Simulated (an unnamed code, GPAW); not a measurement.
# An Ir chain with a B atom on top of one atom: relaxation, then transmission at several levels

How well does an Ir chain with a B atom on top of one atom conduct once its atoms have relaxed, and how much do cheaper levels lose?

Program: GPAW 26.7.0 and the unnamed code. Level of theory: unnamed-code plane waves; relaxation of the junction with the lead ends held; PAW set soft_1, in the first sound run; inputs show where later runs differ. Results are calculated unless marked as measured.

### 1. Starting point

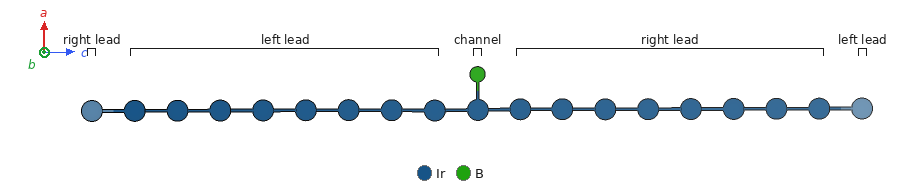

The cell as given, from the side, with the c axis across the page (iridium blue, boron green). Some periodic images of atoms are drawn too.

The cell holds 18 atoms: 17 Ir and 1 B. Its edges and angles: a = 9.000 Å, b = 9.000 Å, c = 39.100 Å, α = 90.0°, β = 90.0°, γ = 90.0°. Regions: left lead, 8 atoms (8 Ir); channel, 2 atoms (1 Ir and 1 B); right lead, 8 atoms (8 Ir). Vacuum lies along a and b. The structure is stacked along c, and the current runs across the ab planes.

### 2. Relaxation

Transmission follows bond lengths closely, so the atoms between the held lead ends are relaxed first, from a slightly shaken start that lets symmetry break.

File input.yaml:

```yaml
crystal:
  lattice:
    - [9.0, 0.0, 0.0]
    - [0.0, 9.0, 0.0]
    - [0.0, 0.0, 39.1]
  atoms:
    - { symbol: Ir, position: [0.5, 0.5, 0.0294117647] }
    - { symbol: Ir, position: [0.5, 0.5, 0.0882352941] }
    - { symbol: Ir, position: [0.5, 0.5, 0.1470588235] }
    - { symbol: Ir, position: [0.5, 0.5, 0.2058823529] }
    - { symbol: Ir, position: [0.5, 0.5, 0.2647058824] }
    - { symbol: Ir, position: [0.5, 0.5, 0.3235294118] }
    - { symbol: Ir, position: [0.4985588666, 0.4962330108, 0.3828699568] }
    - { symbol: Ir, position: [0.4963072847, 0.5067130519, 0.441885508] }
    - { symbol: Ir, position: [0.4988024569, 0.5019017191, 0.5012365134] }
    - { symbol: B, position: [0.7106243427, 0.4969224511, 0.5008171921] }
    - { symbol: Ir, position: [0.5017258021, 0.4990681632, 0.5596615331] }
    - { symbol: Ir, position: [0.5016892477, 0.5035874695, 0.6172435557] }
    - { symbol: Ir, position: [0.5, 0.5, 0.6764705882] }
    - { symbol: Ir, position: [0.5, 0.5, 0.7352941176] }
    - { symbol: Ir, position: [0.5, 0.5, 0.7941176471] }
    - { symbol: Ir, position: [0.5, 0.5, 0.8529411765] }
    - { symbol: Ir, position: [0.5, 0.5, 0.9117647059] }
    - { symbol: Ir, position: [0.5, 0.5, 0.9705882353] }
kpoints:
  mp_grid: { grid: [1, 1, 2] }
hamiltonian:
  xc: pbe
  pseudopotentials: { kind: paw, paw: { folder: soft_1 } }
scf:
  occupations: { method: fermi_dirac, width: 0.1 }
relax:
  f_tol: 0.03
  max_steps: 80
  constraints: [{ sites: [0, 1, 2, 3, 4, 5, 12, 13, 14, 15, 16, 17] }]
```

Started as:

```console
> dft run input.yaml --threads 4 --pin off --max-ram 8192MiB --backend cpu --events-out ev --progress --plain --runs-dir out
```

Numbers of over 12 decimals in the logs are rounded to 6 here.

The log of the run:

```text
Engine: dft, x86_64-unknown-linux-gnu
Pseudopotentials: kind: paw
Pseudopotential: Ir, paw, valence charge 17, recommended cutoff 420 eV (normal), soft_1/Ir.paw
Pseudopotential: B, paw, valence charge 3, recommended cutoff 420 eV (normal), soft_1/B.paw
Functional definition: PBE
  parameter kappa = 0.804
  parameter beta = 0.066725
  exchange = pbe_x(kappa = kappa, mu = beta*pi^2/3)
  correlation = pbe_c(beta = beta)
Crystal: 18 atoms, lattice volume = 3167.100 Å³
Basis set: ecut = 420 eV, 61855 PW (Γ), exchange–correlation on 128×128×540 points (8 copies of the dense FFT grid, shifted against one another)
Bands: 176, of which v1, the nominal top of the filled ones, is band 146 counted from 1 (145 counted from 0)
Symmetry: 1 space group operations
Space group: P1 (ITA 1), of the structure as read, at distance tolerance 1.5e-4 Å
k-points: 2
Non-local potential: Ir, projectors of the file, l = 0: 3, l = 1: 2, l = 2: 2, l = 3: 1
Non-local potential: B, projectors of the file, l = 0: 2, l = 1: 2, l = 2: 1
PAW form: soft (Blöchl's): semilocal exchange-correlation on the pseudo side does not see the compensation charge
PAW one-centre angular grid: Ir, 590 points (default); XC on 64 Gauss nodes
PAW one-centre angular grid: B, 110 points (default); XC on 64 Gauss nodes
Initial density: superposition of atomic densities (neutral atoms: chi_scale 0, normalization atom)
Initial wavefunctions: pseudopotential atomic-orbital guess
Functional: x = pbe(κ = 0.804, μ = 0.219515), c = pbe(β = 0.066725)
SCF iter   1: F=—  HF=-203018.989182 eV  |F-HF|=—  |Δ(HF+E_count)|=         —  Δρ=2.14e-2  dr2=1.18e1  ethr=3.10e-3  ⟨swp⟩=7.0  Hψ=1334  notcnv=0
preconditioner: auto → LDOS  [metal: Δε(μ)=0.182 eV  Ē_g=3.949 eV  σ=0.100 eV  W_gap=0.41  n_scr=330 (ndim 8)  ℏωp=8.2 eV  f_vac=0.745  D(μ)=46.59/eV (n_scr^D=248)  β→1.0]
SCF iter   2: F=—  HF=-203016.368350 eV  |F-HF|=—  |Δ(HF+E_count)|=    2.62e0  Δρ=1.00e-2  dr2=9.23e0  ethr=3.10e-3  ⟨swp⟩=3.0  Hψ=705  notcnv=0  defer=5
SCF iter   3: F=—  HF=-203015.895195 eV  |F-HF|=—  |Δ(HF+E_count)|=   4.73e-1  Δρ=3.44e-3  dr2=5.58e-1  ethr=3.10e-3  ⟨swp⟩=2.5  Hψ=702  notcnv=0  defer=4
SCF iter   4: F=—  HF=-203015.827587 eV  |F-HF|=—  |Δ(HF+E_count)|=   6.76e-2  Δρ=1.16e-3  dr2=7.50e-2  ethr=1.91e-4  ⟨swp⟩=2.0  Hψ=670  notcnv=0  defer=6
SCF iter   5: F=—  HF=-203015.820998 eV  |F-HF|=—  |Δ(HF+E_count)|=   6.59e-3  Δρ=4.28e-4  dr2=1.18e-2  ethr=2.57e-5  ⟨swp⟩=2.0  Hψ=614  notcnv=0  defer=6
SCF iter   6: F=—  HF=-203015.821767 eV  |F-HF|=—  |Δ(HF+E_count)|=   7.69e-4  Δρ=2.04e-4  dr2=2.53e-3  ethr=4.06e-6  ⟨swp⟩=2.0  Hψ=509  notcnv=0  defer=6
SCF iter   7: F=—  HF=-203015.821681 eV  |F-HF|=—  |Δ(HF+E_count)|=   8.61e-5  Δρ=5.46e-5  dr2=3.62e-4  ethr=8.67e-7  ⟨swp⟩=2.0  Hψ=395  notcnv=0  defer=6
SCF iter   8: F=—  HF=-203015.821718 eV  |F-HF|=—  |Δ(HF+E_count)|=   3.71e-5  Δρ=3.07e-5  dr2=6.75e-5  ethr=1.24e-7  ⟨swp⟩=1.0  Hψ=346  notcnv=0  defer=6
SCF iter   9: F=-203015.821716 eV  HF=-203015.821722 eV  |F-HF|=5.37e-6  |Δ(HF+E_count)|=   3.86e-6  Δρ=1.01e-5  dr2=6.94e-6  ethr=7.71e-9  ⟨swp⟩=4.0  Hψ=1091  notcnv=0
SCF 1 converged in 9 iterations: F = -203015.821716 eV  dr2 = 6.94e-6
  greatest PAW one-centre occupation: 1.000 electrons in one spin orbital (limit 2), on the Ir atom at site 8 (counted from 0), in its partial waves of l = 0
relax step   1: F+E_penalty+E_count = -203015.82171615 eV  Δ(F+E_penalty+E_count) = +0.000e0 eV  max|allowed force component| = 1.753e0 eV/Å  Δτ_max = 0.0000 Å  (9 SCF iters, dr2 threshold 2.25e-5 eV, accepted)
Initial density: handed on by an earlier stage of this run
Initial wavefunctions: those handed on with the density
iter 1 solved again at ethr=2.19e-4 eV; its pass at ethr=3.10e-3 eV (dr2=6.41e-1 eV) is discarded
SCF iter   1: F=—  HF=-203016.343433 eV  |F-HF|=—  |Δ(HF+E_count)|=         —  Δρ=4.93e-3  dr2=7.32e-1  ethr=2.19e-4  ⟨swp⟩=2.0  Hψ=1145  notcnv=0  defer=4
eigensolver tolerance schedule calibrated: the retry pair's looser diagonalisation under-reported the residual by θ = 0.13 (0.11/decade); ethr = c·dr2/N_el runs at the constant in force after the calibration composes with the one it found (an armed cap, an earlier calibration), c = 8.4e-2
preconditioner: auto → LDOS  [metal: Δε(μ)=0.004 eV  Ē_g=3.714 eV  σ=0.100 eV  W_gap=0.01  n_scr=330 (ndim 8)  ℏωp=8.2 eV  f_vac=0.761  D(μ)=56.18/eV (n_scr^D=322)  β→1.0]
SCF iter   2: F=—  HF=-203016.293024 eV  |F-HF|=—  |Δ(HF+E_count)|=   5.04e-2  Δρ=2.66e-3  dr2=2.51e-1  ethr=2.12e-4  ⟨swp⟩=2.0  Hψ=672  notcnv=0  defer=4
SCF iter   3: F=—  HF=-203016.247698 eV  |F-HF|=—  |Δ(HF+E_count)|=   4.53e-2  Δρ=8.61e-4  dr2=4.00e-2  ethr=7.25e-5  ⟨swp⟩=2.0  Hψ=752  notcnv=0  defer=5
SCF iter   4: F=—  HF=-203016.244475 eV  |F-HF|=—  |Δ(HF+E_count)|=   3.22e-3  Δρ=2.45e-4  dr2=4.04e-3  ethr=1.16e-5  ⟨swp⟩=2.0  Hψ=418  notcnv=0  defer=5
SCF iter   5: F=—  HF=-203016.244212 eV  |F-HF|=—  |Δ(HF+E_count)|=   2.63e-4  Δρ=8.86e-5  dr2=5.27e-4  ethr=1.17e-6  ⟨swp⟩=2.0  Hψ=566  notcnv=0  defer=5
SCF iter   6: F=—  HF=-203016.244255 eV  |F-HF|=—  |Δ(HF+E_count)|=   4.24e-5  Δρ=3.74e-5  dr2=1.02e-4  ethr=1.53e-7  ⟨swp⟩=2.0  Hψ=511  notcnv=0  defer=5
SCF iter   7: F=-203016.244249 eV  HF=-203016.244268 eV  |F-HF|=1.95e-5  |Δ(HF+E_count)|=   1.37e-5  Δρ=1.76e-5  dr2=2.40e-5  ethr=2.89e-8  ⟨swp⟩=2.5  Hψ=1025  notcnv=0
SCF 2 converged in 7 iterations: F = -203016.244249 eV  dr2 = 2.40e-5
relax step   2: F+E_penalty+E_count = -203016.24424877 eV  Δ(F+E_penalty+E_count) = -4.225e-1 eV  max|allowed force component| = 1.117e0 eV/Å  Δτ_max = 0.1776 Å  (7 SCF iters, dr2 threshold 1.00e-4 eV, accepted)
iter 1 solved again at ethr=2.39e-4 eV; its pass at ethr=3.10e-3 eV (dr2=6.96e-1 eV) is discarded
SCF iter   1: F=—  HF=-203016.809988 eV  |F-HF|=—  |Δ(HF+E_count)|=         —  Δρ=5.05e-3  dr2=1.06e0  ethr=2.39e-4  ⟨swp⟩=1.0  Hψ=1184  notcnv=0  defer=4
eigensolver tolerance schedule calibrated: the retry pair's looser diagonalisation under-reported the residual by θ = 0.34 (0.31/decade); ethr = c·dr2/N_el runs at the constant in force after the calibration composes with the one it found (an armed cap, an earlier calibration), c = 1.1e-2
preconditioner: auto → LDOS  [metal: Δε(μ)=0.015 eV  Ē_g=3.713 eV  σ=0.100 eV  W_gap=0.04  n_scr=330 (ndim 8)  ℏωp=8.2 eV  f_vac=0.761  D(μ)=55.52/eV (n_scr^D=322)  β→1.0]
SCF iter   2: F=—  HF=-203016.730766 eV  |F-HF|=—  |Δ(HF+E_count)|=   7.92e-2  Δρ=2.16e-3  dr2=1.52e-1  ethr=3.87e-5  ⟨swp⟩=3.0  Hψ=829  notcnv=0  defer=4
SCF iter   3: F=—  HF=-203016.712680 eV  |F-HF|=—  |Δ(HF+E_count)|=   1.81e-2  Δρ=9.92e-4  dr2=6.71e-2  ethr=5.57e-6  ⟨swp⟩=3.0  Hψ=855  notcnv=0  defer=4
SCF iter   4: F=—  HF=-203016.706241 eV  |F-HF|=—  |Δ(HF+E_count)|=   6.44e-3  Δρ=3.96e-4  dr2=9.19e-3  ethr=2.46e-6  ⟨swp⟩=2.0  Hψ=645  notcnv=0  defer=4
SCF iter   5: F=—  HF=-203016.705226 eV  |F-HF|=—  |Δ(HF+E_count)|=   1.01e-3  Δρ=1.26e-4  dr2=9.33e-4  ethr=3.37e-7  ⟨swp⟩=2.0  Hψ=649  notcnv=0  defer=4
SCF iter   6: F=—  HF=-203016.705207 eV  |F-HF|=—  |Δ(HF+E_count)|=   1.84e-5  Δρ=6.22e-5  dr2=2.77e-4  ethr=3.42e-8  ⟨swp⟩=3.0  Hψ=708  notcnv=0  defer=4
SCF iter   7: F=-203016.705187 eV  HF=-203016.705241 eV  |F-HF|=5.40e-5  |Δ(HF+E_count)|=   3.38e-5  Δρ=3.12e-5  dr2=6.52e-5  ethr=2.86e-9  ⟨swp⟩=2.0  Hψ=1171  notcnv=0
SCF 3 converged in 7 iterations: F = -203016.705187 eV  dr2 = 6.52e-5
relax step   3: F+E_penalty+E_count = -203016.70518730 eV  Δ(F+E_penalty+E_count) = -4.609e-1 eV  max|allowed force component| = 1.420e0 eV/Å  Δτ_max = 0.1966 Å  (7 SCF iters, dr2 threshold 7.80e-5 eV, accepted)
[... from here on, the SCF cycles and remarks between the steps are left out ...]
relax step   4: F+E_penalty+E_count = -203017.22727561 eV  Δ(F+E_penalty+E_count) = -5.221e-1 eV  max|allowed force component| = 1.167e0 eV/Å  Δτ_max = 0.1946 Å  (7 SCF iters, dr2 threshold 1.00e-4 eV, accepted)
relax step   5: F+E_penalty+E_count = -203017.47438955 eV  Δ(F+E_penalty+E_count) = -2.471e-1 eV  max|allowed force component| = 6.751e-1 eV/Å  Δτ_max = 0.1947 Å  (7 SCF iters, dr2 threshold 1.00e-4 eV, accepted)
relax step   6: F+E_penalty+E_count = -203017.63694979 eV  Δ(F+E_penalty+E_count) = -1.626e-1 eV  max|allowed force component| = 6.946e-1 eV/Å  Δτ_max = 0.1999 Å  (7 SCF iters, dr2 threshold 1.00e-4 eV, accepted)
relax step   7: F+E_penalty+E_count = -203017.71767718 eV  Δ(F+E_penalty+E_count) = -8.073e-2 eV  max|allowed force component| = 5.570e-1 eV/Å  Δτ_max = 0.1939 Å  (8 SCF iters, dr2 threshold 1.00e-4 eV, accepted)
relax step   8: F+E_penalty+E_count = -203017.77439855 eV  Δ(F+E_penalty+E_count) = -5.672e-2 eV  max|allowed force component| = 3.636e-1 eV/Å  Δτ_max = 0.2000 Å  (7 SCF iters, dr2 threshold 1.00e-4 eV, accepted)
relax step   9: F+E_penalty+E_count = -203017.79950639 eV  Δ(F+E_penalty+E_count) = -2.511e-2 eV  max|allowed force component| = 1.809e-1 eV/Å  Δτ_max = 0.2000 Å  (7 SCF iters, dr2 threshold 5.64e-5 eV, accepted)
relax step  10: F+E_penalty+E_count = -203017.80541563 eV  Δ(F+E_penalty+E_count) = -5.909e-3 eV  max|allowed force component| = 7.914e-2 eV/Å  Δτ_max = 0.1068 Å  (8 SCF iters, dr2 threshold 8.10e-6 eV, accepted)
relax step  11: F+E_penalty+E_count = -203017.80715212 eV  Δ(F+E_penalty+E_count) = -1.736e-3 eV  max|allowed force component| = 2.027e-2 eV/Å  Δτ_max = 0.0501 Å  (7 SCF iters, dr2 threshold 1.20e-6 eV, accepted)
iter 1 solved again at ethr=3.26e-10 eV; its pass at ethr=3.10e-3 eV (dr2=9.53e-7 eV) is discarded
SCF iter   1: F=—  HF=-203017.807128 eV  |F-HF|=—  |Δ(HF+E_count)|=         —  Δρ=4.25e-6  dr2=9.59e-7  ethr=3.26e-10  ⟨swp⟩=1.0  Hψ=828  notcnv=0  defer=2
preconditioner: auto → LDOS  [metal: Δε(μ)=0.009 eV  Ē_g=3.571 eV  σ=0.100 eV  W_gap=0.02  n_scr=330 (ndim 8)  ℏωp=8.2 eV  f_vac=0.760  D(μ)=54.62/eV (n_scr^D=320)  β→1.0]
SCF iter   2: F=—  HF=-203017.807153 eV  |F-HF|=—  |Δ(HF+E_count)|=   2.45e-5  Δρ=3.85e-6  dr2=5.39e-7  ethr=3.26e-10  ⟨swp⟩=2.0  Hψ=521  notcnv=0  defer=2
SCF iter   3: F=—  HF=-203017.807153 eV  |F-HF|=—  |Δ(HF+E_count)|=   7.31e-8  Δρ=1.68e-6  dr2=1.42e-7  ethr=1.85e-10  ⟨swp⟩=2.0  Hψ=483  notcnv=0  defer=2
SCF iter   4: F=-203017.807153 eV  HF=-203017.807153 eV  |F-HF|=2.21e-8  |Δ(HF+E_count)|=   4.34e-9  Δρ=7.01e-7  dr2=2.88e-8  ethr=3.42e-11  ⟨swp⟩=3.5  Hψ=900  notcnv=0
SCF 12 converged in 4 iterations: F = -203017.807153 eV  dr2 = 2.88e-8
relax step  12: F+E_penalty+E_count = -203017.80715286 eV  Δ(F+E_penalty+E_count) = -7.346e-7 eV  max|allowed force component| = 2.038e-2 eV/Å  Δτ_max = 0.0000 Å  (4 SCF iters, accepted)
SCF converged after 4 iterations
Free energy (F): -203017.807153 eV
Harris-Foulkes:  -203017.807153 eV  (|F-HF|=2.21e-8)
Internal energy: -203016.087336 eV  (E = F + TS)
E sigma→0 (E₀):  -203016.947244 eV
Entropy (-TS):   -1.719817 eV (-95.545 meV/atom)
Fermi energy:    -3.356480 eV
--- Per-component energies (eV) ---
  E_band       = -9323.996320
  E_kinetic    = 9176.666180
  E_local      = -90956.761459  (includes V_loc(G=0)·N_el)
  E_nonlocal   = 3284.016983
  E_hartree    = 39132.842793
  E_xc         = -3870.131836
  E_vxc        = -4293.508903  (∫ρ·V_xc dr)
  E_paw        = -157601.775374  (= ΣΔE_a)
  E_vpaw       = -4800.100301  (= ΣTr[D̂ρ^β])
  E_aug_tail   = 0.006186  (compensation charges beyond the density's cutoff)
  E_ewald      = -2180.950809
  E_smearing   = -1.719817  (= −TS)
  E_closure    = 0.000000  (closes the sum)
  Σ components = -203017.807153   (vs F -203017.807153, Δ=0.00e0)
--- Forces (eV/Å), atoms counted from 1 ---
  atom   1  Ir    -0.00627596    -0.01589132     0.06045090
  atom   2  Ir    -0.00665748    -0.01189254    -0.00346523
  atom   3  Ir     0.02247778     0.02543872    -0.15238170
  atom   4  Ir    -0.01730639    -0.00471524     0.18239012
  atom   5  Ir    -0.05835710    -0.09929924     0.46246876
  atom   6  Ir     0.05845857     0.10629599     1.43616568
  atom   7  Ir     0.00085091     0.00730162     0.00023724
  atom   8  Ir     0.01695292    -0.01633256    -0.00705461
  atom   9  Ir    -0.00333794    -0.00463241    -0.00122321
  atom  10  B     -0.00737395    -0.00214786    -0.00409093
  atom  11  Ir    -0.00283011     0.02037504     0.01570240
  atom  12  Ir    -0.00894068    -0.00537363    -0.01795369
  atom  13  Ir     0.10685803     0.06289129    -1.43559040
  atom  14  Ir    -0.08063325    -0.07469340    -0.45376521
  atom  15  Ir    -0.01871500    -0.01288439    -0.17117994
  atom  16  Ir     0.02536215     0.03633493     0.14945105
  atom  17  Ir    -0.01403456    -0.00857152    -0.00903231
  atom  18  Ir    -0.00656739    -0.00223026    -0.05110358
  max |Σ_I F_I| component: 6.94e-5 eV/Å
--- Relaxed structure (12 steps of the walk, 12 accepted, 0 SCFs on fresh bases) ---
  F+E_penalty+E_count = -203017.80715286 eV   max|allowed force component| = 2.038e-2 eV/Å
  atoms:
    - { symbol: Ir, position: [0.5, 0.5, 0.029412] }
    - { symbol: Ir, position: [0.5, 0.5, 0.088235] }
    - { symbol: Ir, position: [0.5, 0.5, 0.147059] }
    - { symbol: Ir, position: [0.5, 0.5, 0.2058823529] }
    - { symbol: Ir, position: [0.5, 0.5, 0.2647058824] }
    - { symbol: Ir, position: [0.5, 0.5, 0.323529] }
    - { symbol: Ir, position: [0.469394, 0.452538, 0.384848] }
    - { symbol: Ir, position: [0.493014, 0.520114, 0.445316] }
    - { symbol: Ir, position: [0.359977, 0.494917, 0.500210] }
    - { symbol: B, position: [0.567732, 0.477098, 0.498656] }
    - { symbol: Ir, position: [0.495850, 0.514664, 0.554213] }
    - { symbol: Ir, position: [0.460105, 0.462117, 0.615112] }
    - { symbol: Ir, position: [0.5, 0.5, 0.676471] }
    - { symbol: Ir, position: [0.5, 0.5, 0.735294] }
    - { symbol: Ir, position: [0.5, 0.5, 0.794118] }
    - { symbol: Ir, position: [0.5, 0.5, 0.852941] }
    - { symbol: Ir, position: [0.5, 0.5, 0.911765] }
    - { symbol: Ir, position: [0.5, 0.5, 0.970588] }
```

The job ended after 2.3 min (4 threads of Intel Xeon Platinum 8488C (Sapphire Rapids), shared host; peak memory 4.8 GiB; 8.2 min of CPU time).

The steps of the relaxation:

```
step  energy less that of the first step (eV)  largest force component (eV/Å)
   1                                   0.0000                          1.7525
   2                                  -0.4225                          1.1170
   3                                  -0.8835                          1.4200
   4                                  -1.4056                          1.1665
   5                                  -1.6527                          0.6751
   6                                  -1.8152                          0.6946
   7                                  -1.8960                          0.5570
   8                                  -1.9527                          0.3636
   9                                  -1.9778                          0.1809
  10                                  -1.9837                          0.0791
  11                                  -1.9854                          0.0203
  12                                  -1.9854                          0.0204
```

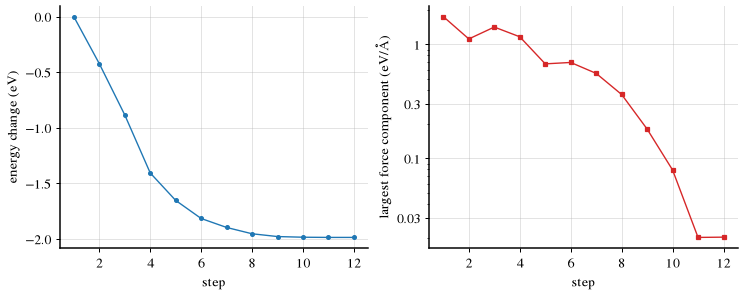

Energy and largest force along the relaxation.

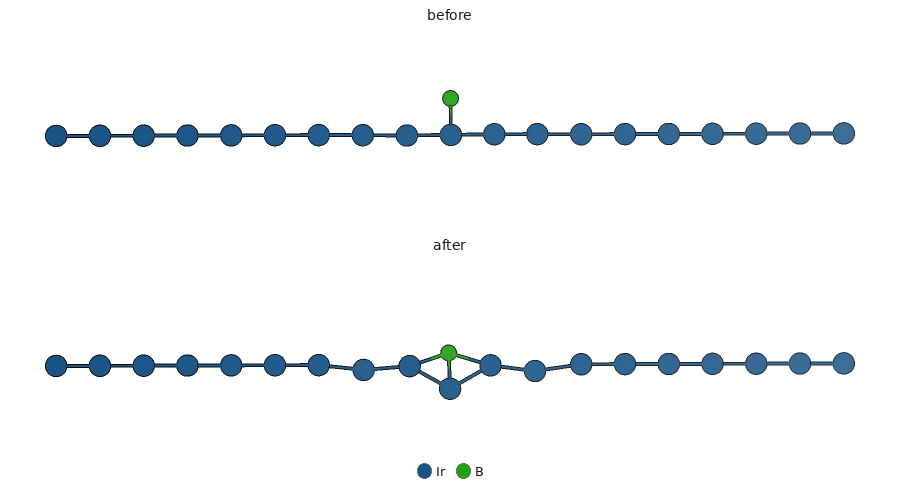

Before and after, at one scale.

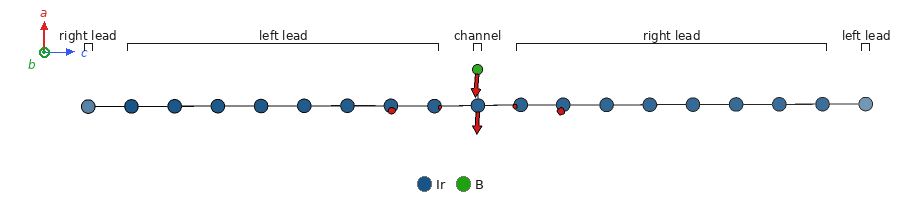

Displacements in the relaxation, scaled; the longest in the cell stands for 1.30 Å. Some periodic images of atoms are drawn too.

The atoms that moved most (Å):

```
atom      dx      dy      dz  length
 B10  -1.286  -0.178  -0.084   1.301
 Ir9  -1.249  -0.063  -0.040   1.252
Ir12  -0.374  -0.373  -0.083   0.535
 Ir7  -0.262  -0.393   0.077   0.479
Ir11  -0.053   0.140  -0.213   0.261
 Ir8  -0.030   0.121   0.134   0.183
```

This step gave:

| Quantity | Value |
| --- | --- |
| free energy | -203017.8072 eV |
| smearing term TS | 1.720 eV |
| symmetry operations | 1 |

The relaxation lowered the energy of the cell by 1.99 eV.

(Part 1 of 4 ends here.)

[Logs are printed without paths, hosts, clocks, repeated set-up lines and the standing remarks that a program may print on its own settings, such as how far it seeks lower states.]

[Hosts, paths, dates, database ids (printed as entryN), source tags and the programs' standing remarks are cut or masked in the printed files.]
